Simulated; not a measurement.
**Molecular dynamics, with input and output: HfCl3F (part 1 of 3)**

HfCl3F, computed with RKS LDA/def2-SVP.

It belongs to a series of runs on one base structure; here: dynamics from the start.

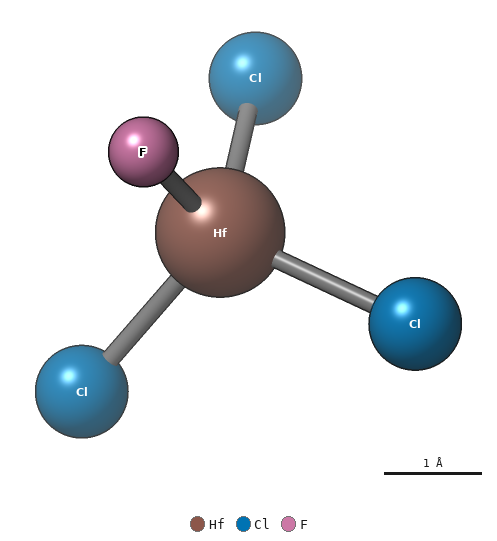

The starting structure (ball-and-stick view, seen at a tilt). Sticks mark near contacts. Bond lengths as drawn: Cl–Hf 2.32 Å and F–Hf 1.88 Å.

### Input
```yaml
crystal:
  periodic: [false, false, false]
  atoms:
    - { symbol: Hf, position_ang: [0.016169, -0.027098, 0.011164] }
    - { symbol: Cl, position_ang: [0.005107, -0.00857, 2.328388] }
    - { symbol: Cl, position_ang: [2.197655, -0.007603, -0.770436] }
    - { symbol: F, position_ang: [-0.870701, 1.509143, -0.61601] }
    - { symbol: Cl, position_ang: [-1.09133, -1.906472, -0.770806] }
basis:
  gaussian: { orbitals: def2-SVP }
hamiltonian:
  xc: lda
md:
  timestep: 1.0
  n_steps: 166
  ensemble: nve
  temperature: 1000.0
  initial_velocities: maxwell_boltzmann
  seed: 151618
```

Command:
```bash
dft run input.yaml --threads 2 --pin off --max-ram 3072MiB --backend cpu --events-out ev --progress --plain --runs-dir out
```

### The program's output
```
Engine: dft, aarch64-unknown-linux-gnu
Functional definition: SPW92
  exchange = slater_x
  correlation = pw_c
1047 factors; their error is unknown
mean field evaluation 1: about -41442.8681 eV, gradient 3.5e1 eV
mean field evaluation 2: about -41418.2197 eV, gradient 1.3e2 eV
mean field evaluation 4: about -41445.0280 eV, gradient 4.7e0 eV
mean field evaluation 8: about -41445.0676 eV, gradient 1.2e-1 eV
mean field evaluation 16: about -41444.9749 eV, gradient 1.1e-4 eV
mean field -41444.97487732 eV, -1523.0747343286 hartree, gradient 2.7e-5 eV, S^2 0.000000; 0 other end points of the search recorded, 0 dependent functions left out
the calculation of the forces begins
reference -41444.97494532 eV, -1523.0747368276 hartree; 36, 36 occupied and 64, 64 virtual orbitals, 1047 factors
md step     0: t =     0.00 fs  T =  1000.0 K  F+E_penalty+E_count = -41444.97487732 eV  E_kin = 0.387780 eV  conserved = -41444.58709732 eV  (27 SCF iters)
these checks for a lower state are left out or cut short: starts, cluster_reference, orbital_swaps, neighbouring_geometries, increment
1047 factors; their error is unknown
mean field -41444.97093854 eV, -1523.0745895811 hartree, gradient 8.1e-6 eV, S^2 0.000000; 0 other end points of the search recorded, 0 dependent functions left out
the calculation of the forces begins
reference -41444.97100666 eV, -1523.0745920845 hartree; 36, 36 occupied and 64, 64 virtual orbitals, 1047 factors
md step     1: t =     1.00 fs  T =   990.0 K  F+E_penalty+E_count = -41444.97093854 eV  E_kin = 0.383899 eV  conserved = -41444.58703985 eV  (31 SCF iters)
[... from here on the SCF iterations and repeated set-up lines of each step are left out, up to the last step ...]
md step     2: t =     2.00 fs  T =   960.7 K  F+E_penalty+E_count = -41444.95948721 eV  E_kin = 0.372526 eV  conserved = -41444.58696132 eV  (31 SCF iters)
md step     3: t =     3.00 fs  T =   914.8 K  F+E_penalty+E_count = -41444.94161638 eV  E_kin = 0.354746 eV  conserved = -41444.58687042 eV  (32 SCF iters)
md step     4: t =     4.00 fs  T =   855.8 K  F+E_penalty+E_count = -41444.91864005 eV  E_kin = 0.331866 eV  conserved = -41444.58677450 eV  (32 SCF iters)
md step     5: t =     5.00 fs  T =   787.3 K  F+E_penalty+E_count = -41444.89197844 eV  E_kin = 0.305299 eV  conserved = -41444.58667938 eV  (32 SCF iters)
md step     6: t =     6.00 fs  T =   713.0 K  F+E_penalty+E_count = -41444.86306643 eV  E_kin = 0.276478 eV  conserved = -41444.58658886 eV  (32 SCF iters)
md step     7: t =     7.00 fs  T =   636.4 K  F+E_penalty+E_count = -41444.83328660 eV  E_kin = 0.246781 eV  conserved = -41444.58650584 eV  (32 SCF iters)
md step     8: t =     8.00 fs  T =   560.9 K  F+E_penalty+E_count = -41444.80392110 eV  E_kin = 0.217489 eV  conserved = -41444.58643191 eV  (32 SCF iters)
md step     9: t =     9.00 fs  T =   489.3 K  F+E_penalty+E_count = -41444.77612096 eV  E_kin = 0.189753 eV  conserved = -41444.58636838 eV  (32 SCF iters)
md step    10: t =    10.00 fs  T =   424.4 K  F+E_penalty+E_count = -41444.75088589 eV  E_kin = 0.164570 eV  conserved = -41444.58631542 eV  (32 SCF iters)
md step    11: t =    11.00 fs  T =   368.2 K  F+E_penalty+E_count = -41444.72905468 eV  E_kin = 0.142782 eV  conserved = -41444.58627308 eV  (33 SCF iters)
md step    12: t =    12.00 fs  T =   322.5 K  F+E_penalty+E_count = -41444.71130040 eV  E_kin = 0.125059 eV  conserved = -41444.58624122 eV  (33 SCF iters)
md step    13: t =    13.00 fs  T =   288.6 K  F+E_penalty+E_count = -41444.69812934 eV  E_kin = 0.111909 eV  conserved = -41444.58622001 eV  (32 SCF iters)
md step    14: t =    14.00 fs  T =   267.3 K  F+E_penalty+E_count = -41444.68988024 eV  E_kin = 0.103671 eV  conserved = -41444.58620926 eV  (32 SCF iters)
md step    15: t =    15.00 fs  T =   259.2 K  F+E_penalty+E_count = -41444.68672477 eV  E_kin = 0.100516 eV  conserved = -41444.58620899 eV  (33 SCF iters)
md step    16: t =    16.00 fs  T =   264.2 K  F+E_penalty+E_count = -41444.68866624 eV  E_kin = 0.102447 eV  conserved = -41444.58621896 eV  (48 SCF iters)
md step    17: t =    17.00 fs  T =   281.9 K  F+E_penalty+E_count = -41444.69553915 eV  E_kin = 0.109299 eV  conserved = -41444.58624012 eV  (31 SCF iters)
md step    18: t =    18.00 fs  T =   311.3 K  F+E_penalty+E_count = -41444.70700456 eV  E_kin = 0.120732 eV  conserved = -41444.58627239 eV  (31 SCF iters)
md step    19: t =    19.00 fs  T =   351.3 K  F+E_penalty+E_count = -41444.72254885 eV  E_kin = 0.136233 eV  conserved = -41444.58631609 eV  (31 SCF iters)
md step    20: t =    20.00 fs  T =   400.0 K  F+E_penalty+E_count = -41444.74148177 eV  E_kin = 0.155111 eV  conserved = -41444.58637115 eV  (31 SCF iters)
md step    21: t =    21.00 fs  T =   455.2 K  F+E_penalty+E_count = -41444.76293857 eV  E_kin = 0.176501 eV  conserved = -41444.58643741 eV  (31 SCF iters)
md step    22: t =    22.00 fs  T =   514.1 K  F+E_penalty+E_count = -41444.78588729 eV  E_kin = 0.199373 eV  conserved = -41444.58651406 eV  (31 SCF iters)
md step    23: t =    23.00 fs  T =   573.9 K  F+E_penalty+E_count = -41444.80914541 eV  E_kin = 0.222546 eV  conserved = -41444.58659953 eV  (31 SCF iters)
md step    24: t =    24.00 fs  T =   631.1 K  F+E_penalty+E_count = -41444.83140874 eV  E_kin = 0.244718 eV  conserved = -41444.58669121 eV  (31 SCF iters)
md step    25: t =    25.00 fs  T =   682.1 K  F+E_penalty+E_count = -41444.85129609 eV  E_kin = 0.264511 eV  conserved = -41444.58678527 eV  (31 SCF iters)
md step    26: t =    26.00 fs  T =   723.4 K  F+E_penalty+E_count = -41444.86741367 eV  E_kin = 0.280537 eV  conserved = -41444.58687633 eV  (31 SCF iters)
md step    27: t =    27.00 fs  T =   751.7 K  F+E_penalty+E_count = -41444.87844337 eV  E_kin = 0.291486 eV  conserved = -41444.58695704 eV  (31 SCF iters)
md step    28: t =    28.00 fs  T =   763.9 K  F+E_penalty+E_count = -41444.88325647 eV  E_kin = 0.296238 eV  conserved = -41444.58701853 eV  (31 SCF iters)
md step    29: t =    29.00 fs  T =   758.2 K  F+E_penalty+E_count = -41444.88104767 eV  E_kin = 0.293996 eV  conserved = -41444.58705184 eV  (31 SCF iters)
md step    30: t =    30.00 fs  T =   733.5 K  F+E_penalty+E_count = -41444.87147352 eV  E_kin = 0.284425 eV  conserved = -41444.58704854 eV  (31 SCF iters)
md step    31: t =    31.00 fs  T =   690.5 K  F+E_penalty+E_count = -41444.85477860 eV  E_kin = 0.267777 eV  conserved = -41444.58700146 eV  (31 SCF iters)
md step    32: t =    32.00 fs  T =   631.8 K  F+E_penalty+E_count = -41444.83189027 eV  E_kin = 0.244982 eV  conserved = -41444.58690810 eV  (31 SCF iters)
md step    33: t =    33.00 fs  T =   561.3 K  F+E_penalty+E_count = -41444.80444822 eV  E_kin = 0.217677 eV  conserved = -41444.58677169 eV  (31 SCF iters)
md step    34: t =    34.00 fs  T =   485.2 K  F+E_penalty+E_count = -41444.77474163 eV  E_kin = 0.188139 eV  conserved = -41444.58660303 eV  (31 SCF iters)
md step    35: t =    35.00 fs  T =   410.3 K  F+E_penalty+E_count = -41444.74553252 eV  E_kin = 0.159112 eV  conserved = -41444.58642053 eV  (31 SCF iters)
md step    36: t =    36.00 fs  T =   344.3 K  F+E_penalty+E_count = -41444.71976716 eV  E_kin = 0.133520 eV  conserved = -41444.58624736 eV  (31 SCF iters)
md step    37: t =    37.00 fs  T =   294.2 K  F+E_penalty+E_count = -41444.70021050 eV  E_kin = 0.114101 eV  conserved = -41444.58610910 eV  (31 SCF iters)
md step    38: t =    38.00 fs  T =   265.7 K  F+E_penalty+E_count = -41444.68905750 eV  E_kin = 0.103030 eV  conserved = -41444.58602776 eV  (31 SCF iters)
md step    39: t =    39.00 fs  T =   262.0 K  F+E_penalty+E_count = -41444.68759827 eV  E_kin = 0.101582 eV  conserved = -41444.58601664 eV  (31 SCF iters)
md step    40: t =    40.00 fs  T =   283.5 K  F+E_penalty+E_count = -41444.69601049 eV  E_kin = 0.109932 eV  conserved = -41444.58607822 eV  (31 SCF iters)
md step    41: t =    41.00 fs  T =   327.8 K  F+E_penalty+E_count = -41444.71332344 eV  E_kin = 0.127121 eV  conserved = -41444.58620268 eV  (31 SCF iters)
md step    42: t =    42.00 fs  T =   389.9 K  F+E_penalty+E_count = -41444.73756617 eV  E_kin = 0.151195 eV  conserved = -41444.58637085 eV  (31 SCF iters)
md step    43: t =    43.00 fs  T =   462.9 K  F+E_penalty+E_count = -41444.76606243 eV  E_kin = 0.179504 eV  conserved = -41444.58655805 eV  (31 SCF iters)
md step    44: t =    44.00 fs  T =   539.1 K  F+E_penalty+E_count = -41444.79580881 eV  E_kin = 0.209070 eV  conserved = -41444.58673930 eV  (31 SCF iters)
md step    45: t =    45.00 fs  T =   611.1 K  F+E_penalty+E_count = -41444.82385903 eV  E_kin = 0.236965 eV  conserved = -41444.58689383 eV  (31 SCF iters)
md step    46: t =    46.00 fs  T =   672.1 K  F+E_penalty+E_count = -41444.84764826 eV  E_kin = 0.260640 eV  conserved = -41444.58700816 eV  (31 SCF iters)
md step    47: t =    47.00 fs  T =   717.3 K  F+E_penalty+E_count = -41444.86521425 eV  E_kin = 0.278138 eV  conserved = -41444.58707604 eV  (48 SCF iters)
md step    48: t =    48.00 fs  T =   743.2 K  F+E_penalty+E_count = -41444.87530528 eV  E_kin = 0.288207 eV  conserved = -41444.58709791 eV  (31 SCF iters)
md step    49: t =    49.00 fs  T =   748.6 K  F+E_penalty+E_count = -41444.87738572 eV  E_kin = 0.290307 eV  conserved = -41444.58707892 eV  (31 SCF iters)
md step    50: t =    50.00 fs  T =   733.8 K  F+E_penalty+E_count = -41444.87156674 eV  E_kin = 0.284540 eV  conserved = -41444.58702712 eV  (31 SCF iters)
md step    51: t =    51.00 fs  T =   700.2 K  F+E_penalty+E_count = -41444.85849040 eV  E_kin = 0.271539 eV  conserved = -41444.58695149 eV  (31 SCF iters)
md step    52: t =    52.00 fs  T =   650.7 K  F+E_penalty+E_count = -41444.83919381 eV  E_kin = 0.252333 eV  conserved = -41444.58686117 eV  (31 SCF iters)
md step    53: t =    53.00 fs  T =   588.5 K  F+E_penalty+E_count = -41444.81497242 eV  E_kin = 0.228209 eV  conserved = -41444.58676384 eV  (31 SCF iters)
md step    54: t =    54.00 fs  T =   517.3 K  F+E_penalty+E_count = -41444.78725934 eV  E_kin = 0.200594 eV  conserved = -41444.58666575 eV  (31 SCF iters)
md step    55: t =    55.00 fs  T =   440.9 K  F+E_penalty+E_count = -41444.75752639 eV  E_kin = 0.170955 eV  conserved = -41444.58657150 eV  (31 SCF iters)
md step    56: t =    56.00 fs  T =   362.9 K  F+E_penalty+E_count = -41444.72720867 eV  E_kin = 0.140724 eV  conserved = -41444.58648424 eV  (31 SCF iters)
md step    57: t =    57.00 fs  T =   286.9 K  F+E_penalty+E_count = -41444.69764979 eV  E_kin = 0.111244 eV  conserved = -41444.58640616 eV  (31 SCF iters)
md step    58: t =    58.00 fs  T =   215.9 K  F+E_penalty+E_count = -41444.67006374 eV  E_kin = 0.083725 eV  conserved = -41444.58633855 eV  (32 SCF iters)
md step    59: t =    59.00 fs  T =   152.7 K  F+E_penalty+E_count = -41444.64551030 eV  E_kin = 0.059228 eV  conserved = -41444.58628217 eV  (32 SCF iters)
md step    60: t =    60.00 fs  T =    99.7 K  F+E_penalty+E_count = -41444.62487997 eV  E_kin = 0.038643 eV  conserved = -41444.58623721 eV  (32 SCF iters)
md step    61: t =    61.00 fs  T =    58.5 K  F+E_penalty+E_count = -41444.60888613 eV  E_kin = 0.022682 eV  conserved = -41444.58620381 eV  (33 SCF iters)
md step    62: t =    62.00 fs  T =    30.6 K  F+E_penalty+E_count = -41444.59806094 eV  E_kin = 0.011879 eV  conserved = -41444.58618196 eV  (33 SCF iters)
md step    63: t =    63.00 fs  T =    17.0 K  F+E_penalty+E_count = -41444.59275362 eV  E_kin = 0.006582 eV  conserved = -41444.58617160 eV  (33 SCF iters)
md step    64: t =    64.00 fs  T =    17.9 K  F+E_penalty+E_count = -41444.59312967 eV  E_kin = 0.006957 eV  conserved = -41444.58617278 eV  (33 SCF iters)
md step    65: t =    65.00 fs  T =    33.5 K  F+E_penalty+E_count = -41444.59917015 eV  E_kin = 0.012985 eV  conserved = -41444.58618556 eV  (33 SCF iters)
md step    66: t =    66.00 fs  T =    63.1 K  F+E_penalty+E_count = -41444.61067086 eV  E_kin = 0.024461 eV  conserved = -41444.58621001 eV  (32 SCF iters)
md step    67: t =    67.00 fs  T =   105.7 K  F+E_penalty+E_count = -41444.62724162 eV  E_kin = 0.040995 eV  conserved = -41444.58624626 eV  (32 SCF iters)
md step    68: t =    68.00 fs  T =   159.9 K  F+E_penalty+E_count = -41444.64830594 eV  E_kin = 0.062012 eV  conserved = -41444.58629433 eV  (32 SCF iters)
md step    69: t =    69.00 fs  T =   223.7 K  F+E_penalty+E_count = -41444.67310267 eV  E_kin = 0.086748 eV  conserved = -41444.58635417 eV  (32 SCF iters)
md step    70: t =    70.00 fs  T =   294.7 K  F+E_penalty+E_count = -41444.70069043 eV  E_kin = 0.114265 eV  conserved = -41444.58642534 eV  (32 SCF iters)
md step    71: t =    71.00 fs  T =   369.9 K  F+E_penalty+E_count = -41444.72995800 eV  E_kin = 0.143451 eV  conserved = -41444.58650690 eV  (32 SCF iters)
md step    72: t =    72.00 fs  T =   446.2 K  F+E_penalty+E_count = -41444.75964278 eV  E_kin = 0.173046 eV  conserved = -41444.58659721 eV  (32 SCF iters)
md step    73: t =    73.00 fs  T =   520.1 K  F+E_penalty+E_count = -41444.78836074 eV  E_kin = 0.201667 eV  conserved = -41444.58669365 eV  (31 SCF iters)
md step    74: t =    74.00 fs  T =   587.6 K  F+E_penalty+E_count = -41444.81465145 eV  E_kin = 0.227859 eV  conserved = -41444.58679254 eV  (31 SCF iters)
md step    75: t =    75.00 fs  T =   645.1 K  F+E_penalty+E_count = -41444.83704101 eV  E_kin = 0.250152 eV  conserved = -41444.58688854 eV  (31 SCF iters)
md step    76: t =    76.00 fs  T =   688.9 K  F+E_penalty+E_count = -41444.85412730 eV  E_kin = 0.267152 eV  conserved = -41444.58697483 eV  (31 SCF iters)
md step    77: t =    77.00 fs  T =   716.0 K  F+E_penalty+E_count = -41444.86468814 eV  E_kin = 0.277645 eV  conserved = -41444.58704308 eV  (31 SCF iters)
md step    78: t =    78.00 fs  T =   723.9 K  F+E_penalty+E_count = -41444.86780960 eV  E_kin = 0.280725 eV  conserved = -41444.58708414 eV  (49 SCF iters)
md step    79: t =    79.00 fs  T =   711.6 K  F+E_penalty+E_count = -41444.86302388 eV  E_kin = 0.275935 eV  conserved = -41444.58708917 eV  (31 SCF iters)
md step    80: t =    80.00 fs  T =   679.2 K  F+E_penalty+E_count = -41444.85043949 eV  E_kin = 0.263388 eV  conserved = -41444.58705127 eV  (31 SCF iters)
md step    81: t =    81.00 fs  T =   628.9 K  F+E_penalty+E_count = -41444.83084059 eV  E_kin = 0.243874 eV  conserved = -41444.58696681 eV  (31 SCF iters)
md step    82: t =    82.00 fs  T =   564.5 K  F+E_penalty+E_count = -41444.80573036 eV  E_kin = 0.218893 eV  conserved = -41444.58683777 eV  (31 SCF iters)
md step    83: t =    83.00 fs  T =   491.6 K  F+E_penalty+E_count = -41444.77728829 eV  E_kin = 0.190615 eV  conserved = -41444.58667310 eV  (31 SCF iters)
md step    84: t =    84.00 fs  T =   417.1 K  F+E_penalty+E_count = -41444.74822046 eV  E_kin = 0.161731 eV  conserved = -41444.58648926 eV  (30 SCF iters)
md step    85: t =    85.00 fs  T =   348.6 K  F+E_penalty+E_count = -41444.72149807 eV  E_kin = 0.135189 eV  conserved = -41444.58630857 eV  (31 SCF iters)
md step    86: t =    86.00 fs  T =   293.6 K  F+E_penalty+E_count = -41444.70000892 eV  E_kin = 0.113853 eV  conserved = -41444.58615628 eV  (31 SCF iters)
md step    87: t =    87.00 fs  T =   258.2 K  F+E_penalty+E_count = -41444.68617152 eV  E_kin = 0.100117 eV  conserved = -41444.58605494 eV  (31 SCF iters)
md step    88: t =    88.00 fs  T =   246.4 K  F+E_penalty+E_count = -41444.68158613 eV  E_kin = 0.095566 eV  conserved = -41444.58602058 eV  (31 SCF iters)
md step    89: t =    89.00 fs  T =   259.8 K  F+E_penalty+E_count = -41444.68679256 eV  E_kin = 0.100734 eV  conserved = -41444.58605853 eV  (31 SCF iters)
md step    90: t =    90.00 fs  T =   296.6 K  F+E_penalty+E_count = -41444.70119088 eV  E_kin = 0.115029 eV  conserved = -41444.58616178 eV  (31 SCF iters)
md step    91: t =    91.00 fs  T =   352.9 K  F+E_penalty+E_count = -41444.72314457 eV  E_kin = 0.136831 eV  conserved = -41444.58631352 eV  (31 SCF iters)
md step    92: t =    92.00 fs  T =   422.3 K  F+E_penalty+E_count = -41444.75023888 eV  E_kin = 0.163748 eV  conserved = -41444.58649048 eV  (31 SCF iters)
md step    93: t =    93.00 fs  T =   497.6 K  F+E_penalty+E_count = -41444.77963768 eV  E_kin = 0.192970 eV  conserved = -41444.58666755 eV  (31 SCF iters)
md step    94: t =    94.00 fs  T =   571.6 K  F+E_penalty+E_count = -41444.80846625 eV  E_kin = 0.221643 eV  conserved = -41444.58682368 eV  (31 SCF iters)
md step    95: t =    95.00 fs  T =   637.5 K  F+E_penalty+E_count = -41444.83414628 eV  E_kin = 0.247203 eV  conserved = -41444.58694334 eV  (31 SCF iters)
md step    96: t =    96.00 fs  T =   690.1 K  F+E_penalty+E_count = -41444.85464094 eV  E_kin = 0.267622 eV  conserved = -41444.58701859 eV  (31 SCF iters)
```

The LDA/def2-SVP dynamics run behind this (5 atoms in its input) needed 3.8 min (wall time) on 2 threads of Arm Neoverse V1, with a peak memory of 0.18 GiB. The host was shared with other jobs. The program was a development build.
